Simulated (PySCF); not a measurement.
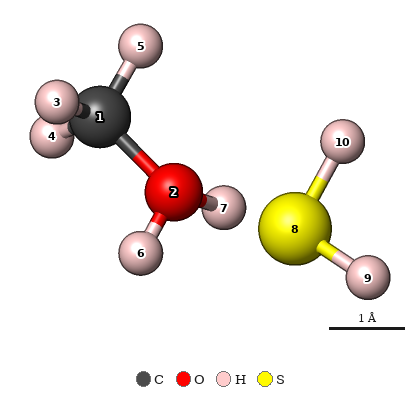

The input geometry (ball-and-stick view, seen at a tilt; atoms are numbered from 1 in the order of the input). Bond lengths as drawn: C–H 1.07 to 1.12 Å, C–O 1.43 Å, H–O 0.97 to 1.20 Å and H–S 1.33 to 1.34 Å.

Run report: CH7OS (charge +1), geometry relaxation

System: CH7OS, charge +1, SMILES C[OH2+].S.
Method: PBE0-D3(BJ)/def2-SVPD geometry optimisation, gas phase (PySCF 2.14.0).

### What the program printed
```
step   0  E = -514.97311148  max force = 0.031521
step   1  E = -514.95434026  max force = 0.134325
step   2  E = -514.97752787  max force = 0.012798
step   3  E = -514.97721072  max force = 0.018979
step   4  E = -514.97838537  max force = 0.006475
step   5  E = -514.97854664  max force = 0.001402
step   6  E = -514.97857353  max force = 0.001147
step   7  E = -514.97860044  max force = 0.000393
step   8  E = -514.97860928  max force = 0.000330
optimisation converged
```

### Trajectory as extended XYZ (Å, eV, eV/Å), 9 frames, from step=0 to step=8
```
10
Properties=species:S:1:pos:R:3:forces:R:3 step=0 energy=-14013.13213
C    -0.2912   -0.1254   -0.2622   -1.6209   1.6067  -0.3925
O     0.9257    0.3246    0.3372    0.9876  -0.2424  -0.3538
H    -1.1213   -0.0449    0.4714    0.5288  -0.1477  -0.1676
H    -0.2041   -1.1126   -0.6582    0.1749  -1.0664  -0.2695
H    -0.5382    0.5886   -1.0829    0.2819  -0.3929   0.4385
H     1.1247   -0.2333    1.1045    0.1987   0.1402   0.1387
H     1.8346    0.2944   -0.4398   -0.4542   0.0605   0.5229
S     3.1333    0.2413   -1.5827   -0.1804  -0.8960   0.3065
H     3.9499    1.0190   -0.8633    0.3190   0.3096   0.2354
H     2.6957    1.2427   -2.3352   -0.2354   0.6285  -0.4586
10
Properties=species:S:1:pos:R:3:forces:R:3 step=1 energy=-14012.62133
C    -0.3218   -0.1363   -0.2810   -0.4289  -0.1114  -0.1510
O     0.9428    0.2862    0.3333   -6.9073  -0.2954   6.1104
H    -1.0946   -0.0523    0.4838    0.0199  -0.0127   0.1489
H    -0.2326   -1.1582   -0.6674    0.1118   0.0053   0.0967
H    -0.5305    0.5685   -1.0852    0.1229   0.1649  -0.0797
H     1.1761   -0.2423    1.1215   -0.0602   0.2000  -0.0573
H     1.6023    0.2693   -0.2356    6.8149   0.0671  -5.7796
S     3.1371    0.2566   -1.5899    0.2773  -0.0884  -0.2921
H     3.9937    1.0381   -0.8966    0.0501   0.0416   0.0223
H     2.7295    1.2759   -2.3792   -0.0006   0.0290  -0.0187
10
Properties=species:S:1:pos:R:3:forces:R:3 step=2 energy=-14013.25230
C    -0.3163   -0.1244   -0.2817   -0.3779   0.0393  -0.1768
O     0.9402    0.3011    0.3243   -0.6171  -0.2579   0.6581
H    -1.0990   -0.0380    0.4755    0.0563  -0.0461   0.1207
H    -0.2274   -1.1447   -0.6682    0.0525  -0.0551   0.0631
H    -0.5294    0.5804   -1.0879    0.1024   0.0850  -0.0563
H     1.1630   -0.2295    1.1095   -0.0092   0.1276   0.0037
H     1.7295    0.2745   -0.3449    0.5911   0.1091  -0.4411
S     3.1344    0.2403   -1.5810    0.1654  -0.0347  -0.1569
H     3.9720    1.0304   -0.8685    0.0216   0.0183  -0.0105
H     2.7024    1.2634   -2.3559    0.0149   0.0146  -0.0040
10
Properties=species:S:1:pos:R:3:forces:R:3 step=3 energy=-14013.24367
C    -0.3588   -0.1314   -0.2686   -0.0818   0.0497  -0.0582
O     0.8825    0.2936    0.3732    0.9759  -0.0329  -0.6080
H    -1.1445   -0.0561    0.4873   -0.0296  -0.0390   0.0089
H    -0.2484   -1.1508   -0.6547   -0.0213  -0.0061   0.0251
H    -0.5429    0.5872   -1.0733    0.0206  -0.0212   0.0210
H     1.1001   -0.2265    1.1648   -0.0392   0.0407  -0.0002
H     1.7498    0.3055   -0.3128   -0.5893  -0.0552   0.3276
S     3.1776    0.2369   -1.6187   -0.3035   0.0176   0.3343
H     3.9990    1.0310   -0.8915    0.0516   0.0195  -0.0382
H     2.7277    1.2653   -2.3762    0.0165   0.0268  -0.0123
10
Properties=species:S:1:pos:R:3:forces:R:3 step=4 energy=-14013.27564
C    -0.3499   -0.1317   -0.2758   -0.0663   0.0418  -0.0315
O     0.9076    0.2860    0.3436    0.3330  -0.0877  -0.1984
H    -1.1268   -0.0502    0.4896    0.0152  -0.0169   0.0045
H    -0.2520   -1.1541   -0.6572   -0.0190  -0.0064   0.0131
H    -0.5380    0.5847   -1.0809    0.0067  -0.0159   0.0073
H     1.1292   -0.2286    1.1377   -0.0262   0.0481   0.0002
H     1.7447    0.2890   -0.3412   -0.1849   0.0056   0.1305
S     3.1587    0.2415   -1.5952   -0.1012   0.0191   0.0898
H     3.9942    1.0361   -0.8847    0.0273   0.0096  -0.0087
H     2.7184    1.2668   -2.3637    0.0154   0.0027  -0.0069
10
Properties=species:S:1:pos:R:3:forces:R:3 step=5 energy=-14013.28003
C    -0.3506   -0.1353   -0.2794   -0.0131   0.0165  -0.0040
O     0.9182    0.2712    0.3288   -0.0186  -0.0721   0.0463
H    -1.1170   -0.0454    0.4951   -0.0008   0.0017   0.0059
H    -0.2683   -1.1608   -0.6563   -0.0003  -0.0005   0.0061
H    -0.5389    0.5798   -1.0849    0.0066  -0.0030   0.0023
H     1.1363   -0.2312    1.1308   -0.0186   0.0275   0.0171
H     1.7462    0.2783   -0.3436   -0.0025   0.0157  -0.0583
S     3.1512    0.2485   -1.5874    0.0340   0.0117  -0.0040
H     3.9956    1.0401   -0.8830    0.0092  -0.0017  -0.0105
H     2.7198    1.2723   -2.3624    0.0042   0.0042  -0.0009
10
Properties=species:S:1:pos:R:3:forces:R:3 step=6 energy=-14013.28076
C    -0.3595   -0.1388   -0.2763   -0.0019   0.0038   0.0157
O     0.9144    0.2618    0.3251   -0.0412  -0.0407  -0.0213
H    -1.1215   -0.0445    0.5019   -0.0083   0.0053   0.0003
H    -0.2826   -1.1651   -0.6519   -0.0094  -0.0010   0.0035
H    -0.5452    0.5766   -1.0819   -0.0092  -0.0031  -0.0007
H     1.1338   -0.2322    1.1317    0.0013   0.0102   0.0034
H     1.7345    0.2690   -0.3560    0.0590   0.0218   0.0244
S     3.1585    0.2531   -1.5857    0.0019  -0.0029  -0.0324
H     4.0058    1.0453   -0.8862   -0.0041   0.0053   0.0096
H     2.7245    1.2753   -2.3617    0.0118   0.0011  -0.0025
10
Properties=species:S:1:pos:R:3:forces:R:3 step=7 energy=-14013.28149
C    -0.3654   -0.1421   -0.2738    0.0191   0.0005   0.0095
O     0.9127    0.2527    0.3231   -0.0170  -0.0202  -0.0141
H    -1.1248   -0.0422    0.5065    0.0008   0.0085   0.0002
H    -0.2956   -1.1696   -0.6472   -0.0059  -0.0008   0.0027
H    -0.5496    0.5727   -1.0803   -0.0085  -0.0021  -0.0024
H     1.1301   -0.2337    1.1346    0.0011   0.0034   0.0012
H     1.7375    0.2658   -0.3537    0.0102   0.0090   0.0054
S     3.1614    0.2566   -1.5889   -0.0002  -0.0050  -0.0086
H     4.0086    1.0469   -0.8869   -0.0030   0.0026   0.0067
H     2.7313    1.2801   -2.3649    0.0035   0.0043  -0.0006
10
Properties=species:S:1:pos:R:3:forces:R:3 step=8 energy=-14013.28173
C    -0.3696   -0.1449   -0.2715    0.0170   0.0007   0.0094
O     0.9125    0.2456    0.3188   -0.0103  -0.0012  -0.0065
H    -1.1244   -0.0382    0.5124   -0.0024   0.0058  -0.0009
H    -0.3074   -1.1740   -0.6417   -0.0016  -0.0010   0.0031
H    -0.5552    0.5680   -1.0794   -0.0016  -0.0022  -0.0016
H     1.1302   -0.2344    1.1338    0.0032  -0.0011  -0.0040
H     1.7380    0.2635   -0.3573   -0.0027  -0.0026  -0.0023
S     3.1635    0.2591   -1.5913    0.0025   0.0000  -0.0026
H     4.0095    1.0475   -0.8854   -0.0040  -0.0012   0.0045
H     2.7372    1.2848   -2.3666   -0.0001   0.0029   0.0009
```

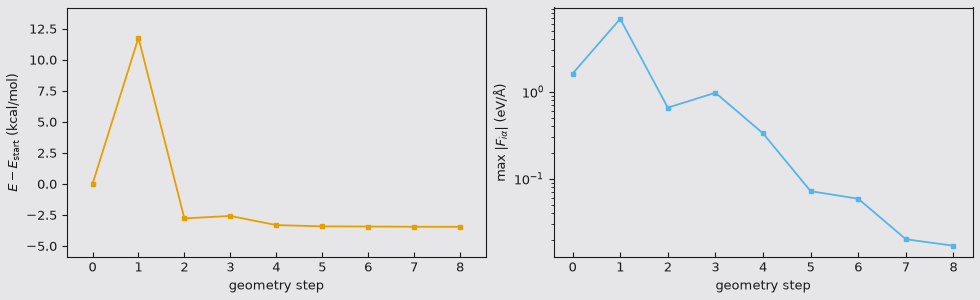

Progress of the relaxation, step by step (steps are counted from 0).

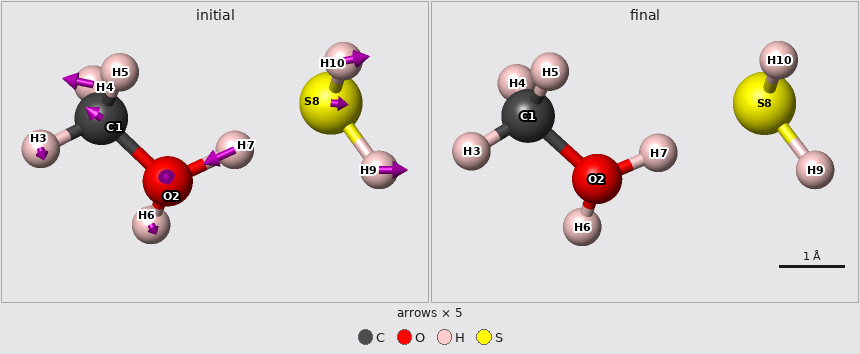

Before (left) and after (right) the relaxation, at one scale (ball-and-stick view, seen at a tilt). The pink arrows give the displacements, magnified 5 times. The atom that moves furthest after the best rigid fit is H7 (0.11 Å). By element the largest moves are H 0.11 Å, O 0.07 Å, C 0.06 Å, S 0.06 Å. Distances before and after: O2–H7 1.196 → 1.067 Å, C1–O2 1.429 → 1.465 Å, C1–H4 1.067 → 1.095 Å, S8–H10 1.327 → 1.355 Å. Among the angles that change: C1–O2–H6 109.0° → 113.8°, H3–C1–H5 105.9° → 110.4°, C1–O2–H7 111.5° → 115.2°. After 8 geometry steps the energy has fallen by 3.45 kcal/mol. The largest force component goes from 1.6 to 0.017 eV/Å. (Atoms are counted from 1 in the order of the input.)

The run was set up as follows.

### Input
```
{"job": {"xc": "PBE0", "basis": "def2-SVPD", "d3": "d3bj", "grid": 2, "kind": "geom", "shake": 0.01}, "charge": 1, "multiplicity": 1, "parts": [{"atoms": "0-6", "charge": 1, "multiplicity": 1}, {"atoms": "7-9", "charge": 0, "multiplicity": 1}]}
C     -0.291224    -0.125413    -0.262246
O      0.925716     0.324628     0.337156
H     -1.121264    -0.044865     0.471448
H     -0.204045    -1.112587    -0.658226
H     -0.538158     0.588586    -1.082900
H      1.124681    -0.233288     1.104536
H      1.834632     0.294418    -0.439787
S      3.133268     0.241294    -1.582687
H      3.949870     1.019018    -0.863344
H      2.695657     1.242741    -2.335221
```

The first line tells a small driver script what to run in PySCF; the rest is the geometry in Å.

Launch command:
```bash
OMP_NUM_THREADS=1 python <driver script> task.json out
```

### Key numbers

| quantity | value |
| --- | --- |
| outcome | converged |
| total energy | −514.978609 hartree |
| point group | C1 |
| hardware | 1 CPU thread, shared host |
| wall time | 42 s |
| peak memory | 0.55 GiB |

Hardware used: one thread of Arm Neoverse V1. The machine was shared with other jobs.
